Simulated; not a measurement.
## Electronic structure of CH₇NSi in real space

```xyz
10

Si    0.1180    0.0344   -0.0308
H     0.3704   -0.0785    1.4471
H     1.4518    0.1685   -0.6843
N    -0.8015    1.4205   -0.5356
H    -1.7433    1.5330   -0.1763
H    -0.3312    2.3180   -0.5431
C    -0.7614   -1.5253   -0.5840
H    -1.7489   -1.6206   -0.1143
H    -0.9065   -1.5220   -1.6704
H    -0.1834   -2.4184   -0.3148
```

These are results of an electronic-structure code, RKS r2SCAN/6-31G*, not measurements.

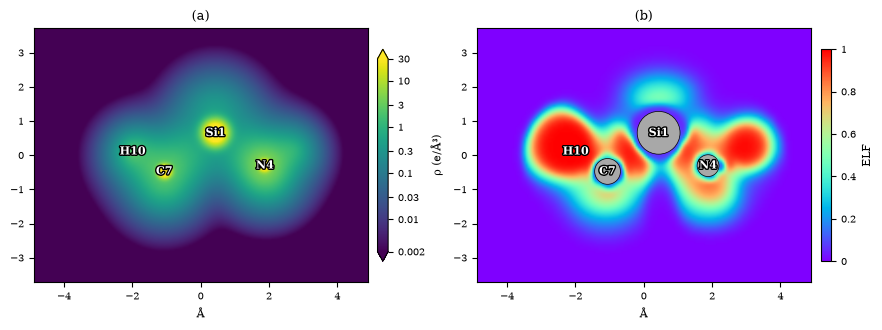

Figure 1. (a) total electron density; (b) ELF on the plane of atoms Si1, C7 and H10. Grey discs cover the atomic cores in the ELF map.

### Read the bonding off the picture.

- The section cuts through Si, N, C and H sites.
- Si–N (1.74 Å): ρ at the midpoint is about 1.1 e/Å³; the ELF peaks at about 0.90 between the atoms; a polar covalent bond.
- C–Si (1.87 Å): the density is about 0.95 e/Å³ at the midpoint; the ELF peaks at about 0.95 between the atoms, as expected for localised, covalent bonding.
- C–H (1.10 Å): the density is about 1.9 e/Å³ at the midpoint; the ELF climbs to about 1 towards the hydrogen, as it does in any bond to H: a covalent bond by its length.

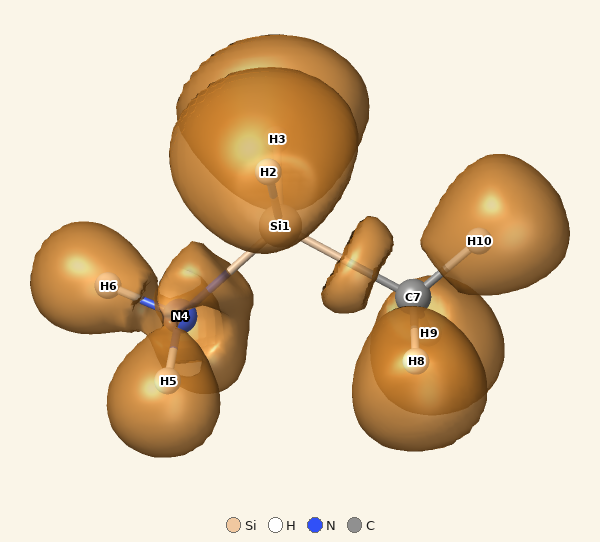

Figure 2. Isosurface of the electron localisation function at 0.8 (orange), seen across its widest extent. Core shells and regions of very low density are left out.

### Where are the electrons localised?

The surface consists of one region between bonded C–Si atoms (shared pairs), five regions around hydrogen nuclei and one joined region spread over several atoms (H, N), in which their bonds and any lone pairs are merged.

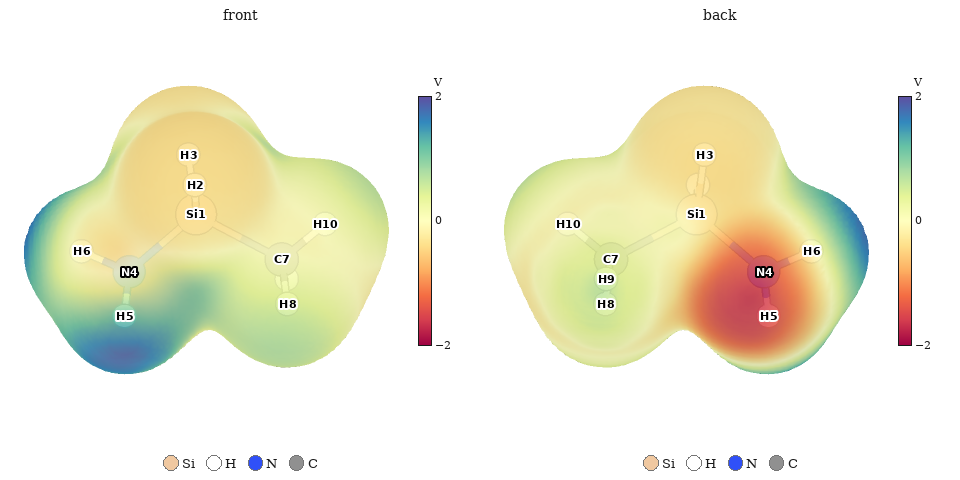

Figure 3. The molecular electrostatic potential painted on the density surface at 0.002 e/bohr³, seen from the front and from behind; red is negative and blue positive.

### Describe the electrostatic potential map.

The most negative region (about −1.6 V, or −37 kcal/mol for a unit charge) lies over N4, the most positive (about +1.7 V, or +39 kcal/mol for a unit charge) over H5 and H6. N4 is a likely acceptor of a hydrogen bond.

The r2SCAN/6-31G* relaxation behind this (10 atoms in its input) needed 43 s on one thread of Arm Neoverse V1, with a peak memory of 0.14 GiB. Launch command: `dft run input.yaml --threads 1 --pin off --max-ram 2048MiB --backend cpu --events-out ev --progress --plain --runs-dir out`. The host was shared with other jobs. The program was a development build.
